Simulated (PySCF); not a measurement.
The calculation's input:

```
{"job": {"kind": "epr"}, "charge": 0, "multiplicity": 2}
C      0.459294    -0.063440    -0.704899
N      0.306362     0.598092     0.564920
Si    -0.646498    -0.069330     1.869906
O      0.196597    -1.407958    -0.385317
O      1.743704     0.110184    -1.204965
C     -0.491664     0.446206    -1.737600
H      0.476091     1.595886     0.521972
H     -2.020715    -0.486445     1.451967
H      0.011860    -1.216794     2.557125
H     -0.770107     1.058039     2.845897
H      0.100549    -1.893612    -1.212378
H      2.338685    -0.110646    -0.475895
H     -0.152985     1.177558    -2.472672
H     -1.556531     0.248355    -1.601499
```

Command:

```sh
OMP_NUM_THREADS=1 python cluster_run.py task.json out
```

Geometry: PBE0-D3(BJ)/def2-SVP.

Computed with UKS B3LYP, IGLO-III on C N O Si, pcH-1 on H, non-relativistic, mean-field spin-orbit, GIAO (PySCF 2.14.0, density-fitted response routines).

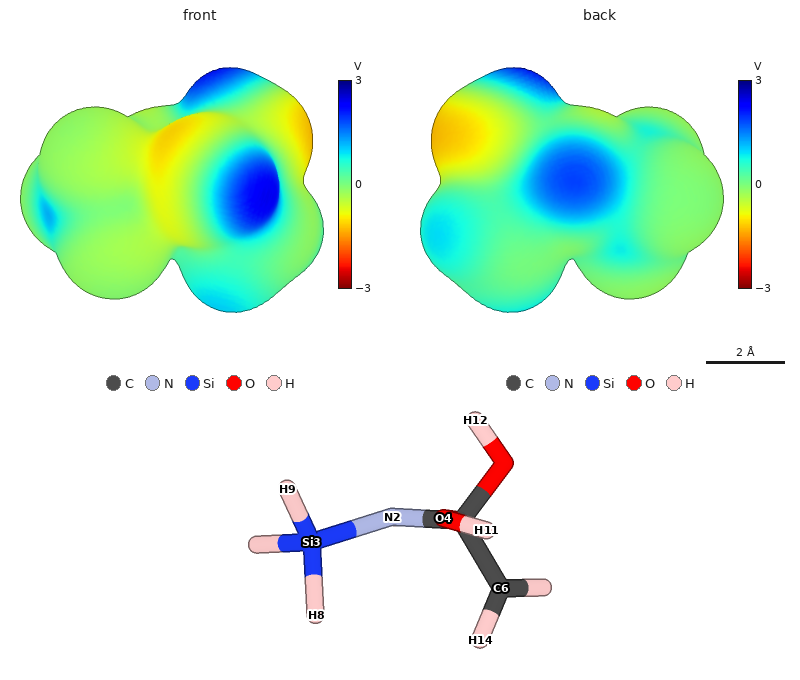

C2H8NO2Si (SMILES [CH2]C(O)(O)N[SiH3]) (doublet). The electrostatic potential painted on the density surface at 0.002 e/bohr³, seen from the front and from behind; red is negative and blue positive. The bare structure is drawn below in the same view.

**Where is the surface potential most negative and most positive?**

The most negative region (about −1.2 V, or −28 kcal/mol for a unit charge) lies over O5, the most positive (about +2.3 V, or +53 kcal/mol for a unit charge) over H11. O5 is a likely acceptor of a hydrogen bond.

Time and hardware: the PySCF run behind this (14 atoms in its input) took 97 s of wall time on one thread of Arm Neoverse V2, with a peak memory of 1.1 GiB. The host was shared, so the time is rough.
